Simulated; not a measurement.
# 1T-HgF2 monolayer in a perpendicular field, part 2 of 2

What dipole does a perpendicular field induce in the 1T-HgF2 monolayer, and does the gap follow? A positive field points along +c.

Plane-wave DFT, PBE-D3(BJ), built-in PAW.

So far, gap on the k-mesh (eV): step 2 (relaxing the slab) 1.86.

### 3. Single point, field 0

A sawtooth potential applies the field, turning back in the middle of the vacuum. With the dipole correction the typed value is the field outside the slab. The induced dipole is small, so the SCF threshold is tight.

The cell differs from the one that the last finished run ended in (c 35.393 → 20.029 Å).

input.yaml reads:

```yaml
crystal:
  lattice:
    - [3.6658935828, 0.0, 0.0]
    - [-1.8329467914, 3.1747569702, 0.0]
    - [0.0, 0.0, 20.0292910515]
  atoms:
    - { symbol: F, position: [0.6666666667, 0.3333333333, 0.4493419151] }
    - { symbol: Hg, position: [0.0, 0.0, 0.5] }
    - { symbol: F, position: [0.3333333333, 0.6666666667, 0.5506580849] }
kpoints:
  mp_grid: { grid: [18, 18, 1] }
  band_path:
    path: [[0, 0, 0], [0.5, 0, 0], [0.33333333, 0.33333333, 0], [0, 0, 0]]
    npoints: 16
hamiltonian:
  xc: pbe
  dispersion: d3bj
scf:
  occupations: { method: fermi_dirac, width: 0.02585 }
  convergence: { dr2_threshold: 1.0e-10 }
efield:
  axis: 3
  dipole_correction: true
  ramp_position: 0.97
  ramp_width: 0.06
  amplitude: 0
output:
  dos: { projected: true, e_range: [-6, 5] }
  write_potential: true
  write_density: true
  volumetric_format: npy
  elf: true
```

Command:

```sh
$ dft run input.yaml --threads 2 --pin off --max-ram 3072MiB --backend cpu --events-out ev --progress --plain --runs-dir out
```

Numbers of over 12 decimals in the logs are rounded to 6 here.

Output:

```text
[...]
Crystal: 3 atoms, lattice volume = 233.107 Å³
Basis set: ecut = 420 eV, 4531 PW (Γ)
Bands: 21, of which v1, the nominal top of the filled ones, is band 17 counted from 1 (16 counted from 0)
Symmetry: 6 space group operations
k-points: 37 of 324 (time reversal used)
[...]
SCF iter   1: F=—  HF=-15428.904961 eV  |F-HF|=—  |Δ(HF+E_count)|=         —  Δρ=1.02e-3  dr2=1.17e-3  ethr=1.77e-3  p=0.000 e·Å  D=9.98e-14 V/Å  ΔV_dip=-0.00 eV  dr2_dipole=1.88e-13  V_vac-E_F(+/−)=7.13/7.13 eV  ⟨swp⟩=7.3  Hψ=4140  notcnv=0
efield: sawtooth ramp at fractional position 0.9700 (set: `efield.ramp_position`, or a place that a band, a saddle search or an elastic batch's reference lends), width 0.0600; the density the first Hamiltonian is built on has a dipole p = 0.000 e·Å; the dipole correction subtracts the counter field D = 9.98e-14 V/Å, which shifts the + side's vacuum level by -0.00 eV against the − side's; the planar-averaged density in the ramp window peaks in size at 3.3e-6 e/Å³
[...]
SCF iter   2: F=—  HF=-15428.907577 eV  |F-HF|=—  |Δ(HF+E_count)|=   2.62e-3  Δρ=4.75e-4  dr2=3.38e-4  ethr=3.44e-6  p=-0.000 e·Å  D=-1.20e-7 V/Å  ΔV_dip=0.00 eV  dr2_dipole=3.35e-12  V_vac-E_F(+/−)=7.17/7.17 eV  ⟨swp⟩=3.1  Hψ=2033  notcnv=0
[...]
SCF iter   9: F=-15428.908939 eV  HF=-15428.908939 eV  |F-HF|=1.82e-11  |Δ(HF+E_count)|=   1.94e-9  Δρ=1.40e-7  dr2=2.79e-11  ethr=1.00e-12  p=0.000 e·Å  D=3.30e-7 V/Å  ΔV_dip=-0.00 eV  dr2_dipole=8.75e-13  V_vac-E_F(+/−)=7.23/7.23 eV  ⟨swp⟩=5.3  Hψ=2558  notcnv=0
SCF 1 converged in 9 iterations: F = -15428.908939 eV  dr2 = 2.79e-11
[...]
NSCF: frozen V_eff on 49 k-points
efield: sawtooth ramp at fractional position 0.9700 (kept from the solve that this one continues, or follows in the run), width 0.0600; the density the first Hamiltonian is built on has a dipole p = 0.000 e·Å; the dipole correction subtracts the counter field D = 3.30e-7 V/Å, which shifts the + side's vacuum level by -0.00 eV against the − side's; the planar-averaged density in the ramp window peaks in size at 3.3e-6 e/Å³
[...]
SCF converged after 9 iterations
Free energy (F): -15428.908939 eV
[...]
Internal energy: -15428.908939 eV  (E = F + TS)
E sigma→0 (E₀):  -15428.908939 eV
Fermi energy:    -4.433509 eV
Dipole field:    D = -0.000001 V/Å  (p = -0.000001 e·Å, saw-weighted, corrected)
Work function:   Φ+ = 7.2269 eV   Φ− = 7.2271 eV
Levels:          The Fermi level and band energies are counted from a zero that moves with the ramp; work functions are not
[...]
--- Band table (eV; the first three rows and the last of 37) ---
  k-point 0: bands = [... 13 lower, -7.2916, -6.9276, -5.3901, -5.3901, -3.5297, 1.0618, 2.5414, 3.1122]
  k-point 1: bands = [... 13 lower, -7.1385, -6.9127, -5.4372, -5.4025, -3.4538, 1.1221, 2.5841, 3.1611]
  k-point 2: bands = [... 13 lower, -7.0216, -6.8730, -5.5690, -5.4357, -3.2353, 1.2965, 2.7113, 3.3070]
  k-point 36: bands = [... 13 lower, -7.3474, -7.3474, -6.0031, -6.0031, -0.5028, 4.3704, 4.5735, 4.5735]
```

Wall time 8.6 s (2 threads of Intel Xeon Platinum 8488C (Sapphire Rapids), shared host); peak memory 0.58 GiB; 17 s of CPU time.

Numbers from this step:

```
dipole along the normal            : -1.08e-6 e·Å
gap along the path                 : 1.860 eV
smallest direct gap along the path : 1.860 eV
ionisation energy, upper face      : 8.183 eV
electron affinity, upper face      : 6.323 eV
gap, the smaller of path and mesh  : 1.860 eV
```

Running mean over a fixed 2.5 Å (it still follows the layers) of the planar mean; the ramp of the sawtooth is left out. The electron's electrostatic potential energy less the Fermi level by z:

| z (Å) | electron's electrostatic potential energy less the Fermi level (eV) |
| --- | --- |
| 4 | 7.23 |
| 6 | 7.22 |
| 8 | 4.63 |
| 10 | -4.52 |
| 12 | 4.50 |
| 14 | 7.22 |
| 16 | 7.23 |

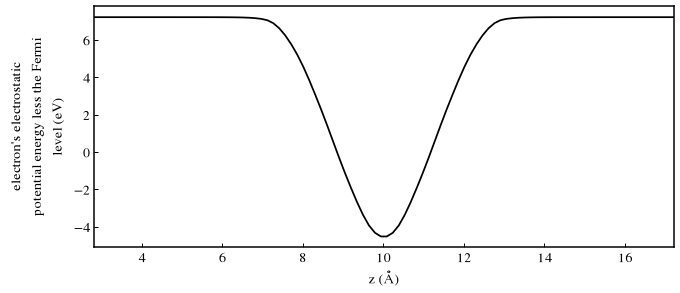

Electron's electrostatic potential energy less the Fermi level, plotted against z.

The density of states has structure finer than the step of the table below, so its rows give means over 0.5 eV, whole bins alone (the curve runs from -6 to 2.9 eV). Peaks (eV: height): -5.59: 14.9, -4.81: 13.5, -4.62: 16.1, -4.40: 14.1, -2.36: 15.5, -1.67: 33.7, -1.12: 14.1.

The density of states by energy, zero at the Fermi level of the run, which the smearing sets inside the gap; means over each step:

| energy (eV) | density of states (states/eV a cell) |
| --- | --- |
| -5.5 | 7.29 |
| -5.0 | 4.69 |
| -4.5 | 6.64 |
| -4.0 | 2.41 |
| -3.5 | 2.53 |
| -3.0 | 5.29 |
| -2.5 | 4.87 |
| -2.0 | 0 |
| -1.5 | 4.73 |
| -1.0 | 3.01 |
| -0.5 | 0 |
| 0.0 | 0 |
| 0.5 | 0 |
| 1.0 | 0.204 |
| 1.5 | 0.351 |
| 2.0 | 0.415 |
| 2.5 | 0.513 |

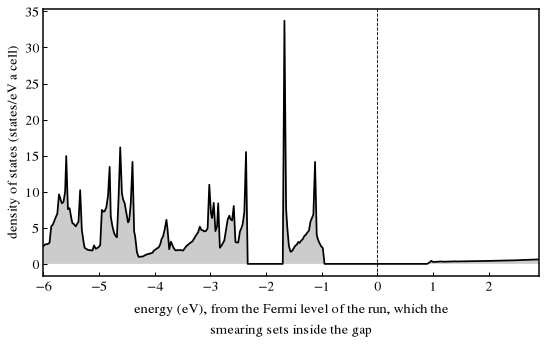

Density of states, plotted against energy.

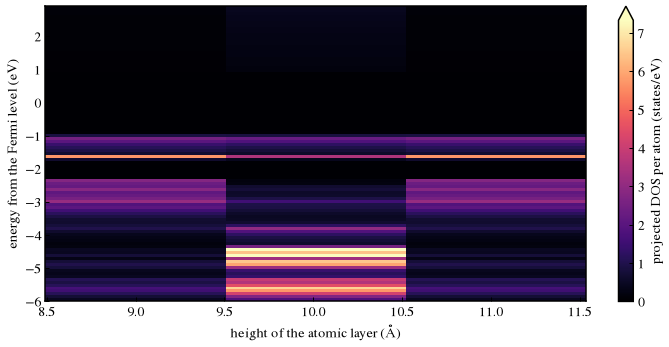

Projected DOS per atom over height of the atomic layer and energy from the Fermi level. Layers: F Hg F from below.

The electronic bands at the labelled points (eV, zero at the Fermi level of the run, which the smearing sets inside the gap):

| point | band 14 | band 15 | band 16 | band 17 | band 18 | band 19 | band 20 | band 21 |
| --- | --- | --- | --- | --- | --- | --- | --- | --- |
| Γ | -2.86 | -2.49 | -0.96 | -0.96 | 0.90 | 5.50 | 6.97 | 7.55 |
| M | -3.50 | -2.68 | -1.66 | -1.11 | 3.63 | 7.26 | 8.41 | 10.06 |
| K | -2.91 | -2.91 | -1.57 | -1.57 | 3.93 | 8.80 | 9.01 | 9.01 |
| Γ | -2.86 | -2.49 | -0.96 | -0.96 | 0.90 | 5.50 | 6.97 | 7.55 |

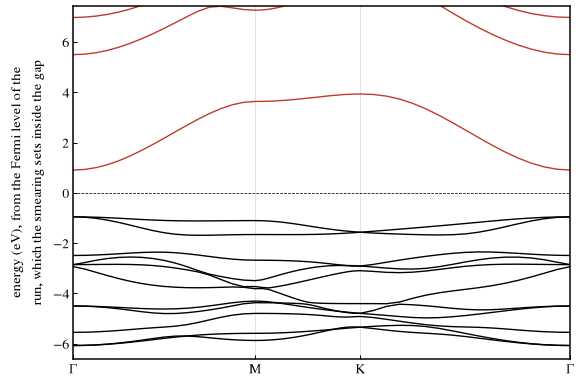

Electronic bands along the path; lines of filled and empty bands in two colours.

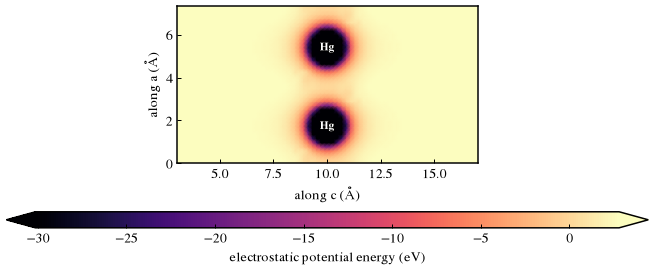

Electrostatic potential energy in the ca plane at fractional y = 0.000, with atoms of Hg within 0.2 Å of it. With pseudopotentials it is smooth inside the atoms' cores, unlike the true potential. The map starts off the cell's origin, so that atoms lie inside it. The far vacuum is left out of the map.

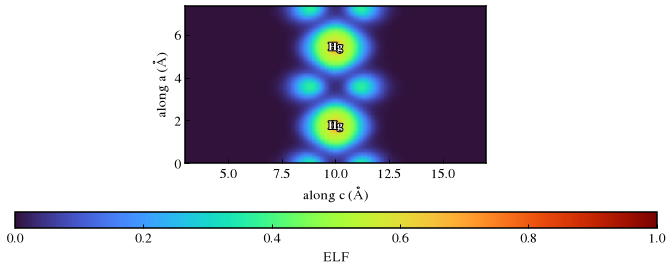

ELF in the ca plane at fractional y = 0.000, with atoms of Hg within 0.2 Å of it. It is the smooth field of the valence electrons, not physical close to the nuclei. The map starts off the cell's origin, so that atoms lie inside it. The far vacuum is left out of the map.

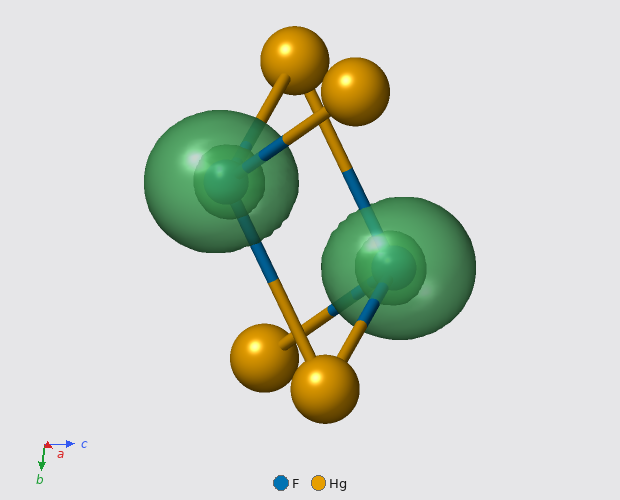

Surface of ELF = 0.75.

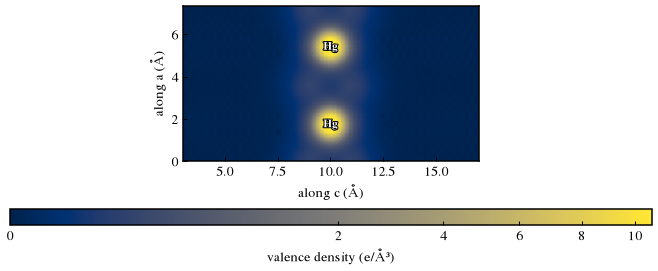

Valence density in the ca plane at fractional y = 0.000, with atoms of Hg within 0.2 Å of it. It is the smooth field of the valence electrons, not physical close to the nuclei. The map starts off the cell's origin, so that atoms lie inside it. The colour scale is stretched toward low values. The far vacuum is left out of the map.

The gap is 1.86 eV, with the valence edge 8.18 eV and the conduction edge 6.32 eV under the upper vacuum level. Spin-orbit coupling, left out in this run, matters for the bands of elements this heavy.

### 4. Atoms held, field 0.1 V/Å

input.yaml, as its differences from that of step 3:

```diff
@@ -25,5 +25,4 @@
   ramp_width: 0.06
-  amplitude: 0
+  amplitude: 0.1
 output:
-  dos: { projected: true, e_range: [-6, 5] }
   write_potential: true
@@ -31,2 +30 @@
   volumetric_format: npy
-  elf: true
```

Output:

```text
[...]
Crystal: 3 atoms, lattice volume = 233.107 Å³
Basis set: ecut = 420 eV, 4531 PW (Γ)
Bands: 21, of which v1, the nominal top of the filled ones, is band 17 counted from 1 (16 counted from 0)
Symmetry: 6 space group operations
k-points: 37 of 324 (time reversal used)
[...]
--- Band table (eV; the first three rows and the last of 37) ---
  k-point 0: bands = [... 13 lower, -7.2919, -6.9275, -5.3901, -5.3901, -3.5301, 1.0527, 2.3403, 3.0430]
  k-point 1: bands = [... 13 lower, -7.1394, -6.9123, -5.4373, -5.4025, -3.4542, 1.1128, 2.3854, 3.0830]
  k-point 2: bands = [... 13 lower, -7.0230, -6.8721, -5.5691, -5.4358, -3.2357, 1.2864, 2.5202, 3.2020]
  k-point 36: bands = [... 13 lower, -7.3524, -7.3432, -6.0066, -5.9997, -0.5031, 4.3678, 4.5603, 4.5838]
[key lines of the parts left out:]
SCF converged after 11 iterations
Free energy (F): -15428.909746 eV
Fermi energy:    -4.433741 eV
Dipole field:    D = 0.012541 V/Å  (p = 0.016156 e·Å, saw-weighted, corrected)
```

Elapsed: 9.1 s, on 2 threads; peak memory 0.53 GiB; 18 s of CPU time.

The dipole is 0.0162 e·Å, and the gap 1.860 eV.

### 5. Atoms held, field -0.1 V/Å

input.yaml, as its differences from that of step 4:

```diff
@@ -25,3 +25,3 @@
   ramp_width: 0.06
-  amplitude: 0.1
+  amplitude: -0.1
 output:
```

Output:

```text
[...]
Crystal: 3 atoms, lattice volume = 233.107 Å³
Basis set: ecut = 420 eV, 4531 PW (Γ)
Bands: 21, of which v1, the nominal top of the filled ones, is band 17 counted from 1 (16 counted from 0)
Symmetry: 6 space group operations
k-points: 37 of 324 (time reversal used)
[...]
--- Band table (eV; the first three rows and the last of 37) ---
  k-point 0: bands = [... 13 lower, -7.2919, -6.9275, -5.3901, -5.3901, -3.5301, 1.0527, 2.3403, 3.0430]
  k-point 1: bands = [... 13 lower, -7.1394, -6.9123, -5.4373, -5.4025, -3.4542, 1.1128, 2.3854, 3.0830]
  k-point 2: bands = [... 13 lower, -7.0230, -6.8721, -5.5691, -5.4358, -3.2357, 1.2864, 2.5202, 3.2020]
  k-point 36: bands = [... 13 lower, -7.3524, -7.3432, -6.0066, -5.9997, -0.5031, 4.3678, 4.5603, 4.5838]
[key lines of the parts left out:]
SCF converged after 11 iterations
Free energy (F): -15428.909746 eV
Fermi energy:    -4.433741 eV
Dipole field:    D = -0.012541 V/Å  (p = -0.016156 e·Å, saw-weighted, corrected)
```

Run time: 9.3 s. Hardware: 2 threads; peak memory 0.55 GiB; 18 s of CPU time.

The dipole is -0.0162 e·Å, and the gap 1.860 eV.

### 6. Response, atoms held

This step: plane-wave DFT, PBE-D3(BJ), built-in PAW; response to a field along the normal, atoms held.

The dipoles give the slope, and the difference of two potentials shows where the field is screened.

This step gave:

| Property | Result |
| --- | --- |
| equivalent conductor thickness p/(ε₀AE) | 2.512 Å |
| distance between the outer atoms | 2.029 Å |

The dipole of the cell by applied field:

| applied field (V/Å) | dipole of the cell (e·Å) |
| --- | --- |
| -0.1000 | -0.0162 |
| 0.0000 | -1.1e-6 |
| 0.1000 | 0.0162 |

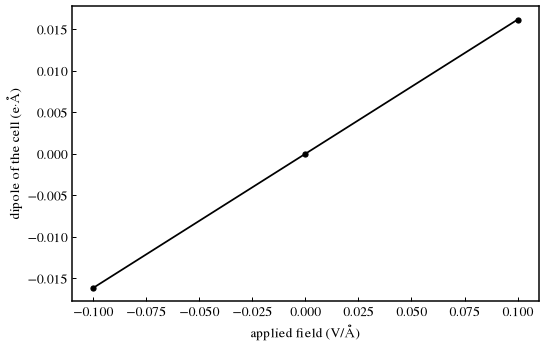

Dipole of the cell against applied field.

Local field over the applied field, running mean. From the potentials at -0.1 and 0.1 V/Å; running mean over 2.5 Å. The local field over applied field by z:

| z (Å) | local field over applied field |
| --- | --- |
| 5 | 1.000 |
| 6 | 0.996 |
| 7 | 0.951 |
| 8 | 0.749 |
| 9 | 0.434 |
| 10 | 0.258 |
| 11 | 0.425 |
| 12 | 0.740 |
| 13 | 0.948 |
| 14 | 0.996 |
| 15 | 1.000 |
| 16 | 1.000 |

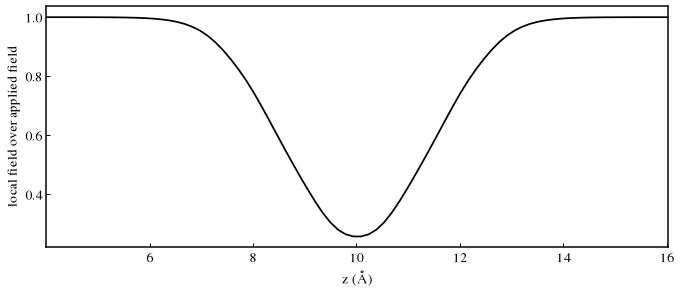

Local field over applied field, plotted against z.

The induced electron density oscillates, so the rows of the table below give means over windows of 1 Å about each position, cut where the curve ends. Its maxima inside the range that stand out by 2 % of the span (Å: e/Å³ per V/Å): 8.5: 0.00312, 9.2: 0.00298, 10.2: 9.0e-5, 11.1: -0.00193. Its minima: 8.9: 0.00193, 9.8: -9.0e-5, 10.8: -0.00298, 11.6: -0.00312.

Electrons, planar mean, per unit field. Induced electron density against z; means over each step:

| z (Å) | induced electron density (e/Å³ per V/Å) |
| --- | --- |
| 5 | 1.1e-6 |
| 6 | 1.9e-5 |
| 7 | 2.6e-4 |
| 8 | 0.00193 |
| 9 | 0.00234 |
| 10 | 1.5e-5 |
| 11 | -0.00227 |
| 12 | -0.00199 |
| 13 | -2.8e-4 |
| 14 | -2.0e-5 |
| 15 | -1.2e-6 |
| 16 | -1.1e-7 |

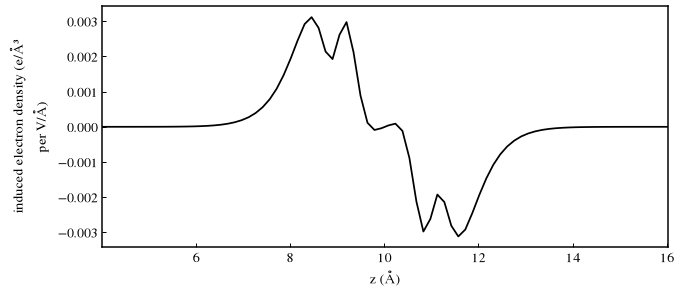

Induced electron density against z.

The smaller of the gaps on the path and on the k-mesh, counted as 0 under 0.03 eV. The gap stays at 1.86 eV for applied field from -0.1 to 0.1 V/Å.

By hand: between -0.1 and 0.1 V/Å the dipole changes by 0.03231 e·Å, a slope of 0.1616 e·Å²/V. A perfect conductor of thickness t has p = ε₀AEt, so t = 180.95 × 0.1616 / 11.638 = 2.51 Å (e/ε₀ = 180.95 V·Å, A in Å²).

The induced dipole is that of a conductor 2.51 Å thick.

### 7. Results

```json
{
  "gap without field": "1.86 eV",
  "ionisation energy, upper face": "8.18 eV",
  "electron affinity, upper face": "6.32 eV",
  "equivalent conductor thickness, atoms held": "2.51 Å"
}
```

In words: The induced dipole equals that of a perfect conductor 2.51 Å thick, while the outer atoms lie 2.03 Å apart; an out-of-plane ε follows only once a thickness t is chosen, by 1 − 1/ε = 2.51 Å / t. The gap stays within 0.01 eV of 1.86 eV over the fields run, up to 0.1 V/Å in size. Semilocal functionals give gaps that are too small, and excitons are not included. Spin-orbit coupling is left out, which matters for the bands of elements this heavy.

[Logs are printed without paths, hosts, clocks, repeated set-up lines and the standing remarks that a program may print on its own settings, such as how far it seeks lower states.]

[Hosts, paths, dates, database ids (printed as entryN), source tags and the programs' standing remarks are cut or masked in the printed files.]

[Maps of the electrostatic potential energy from the program leave out the sawtooth potential of an applied field or a dipole correction, so their vacuum need not be flat; planar profiles and work functions include it.]
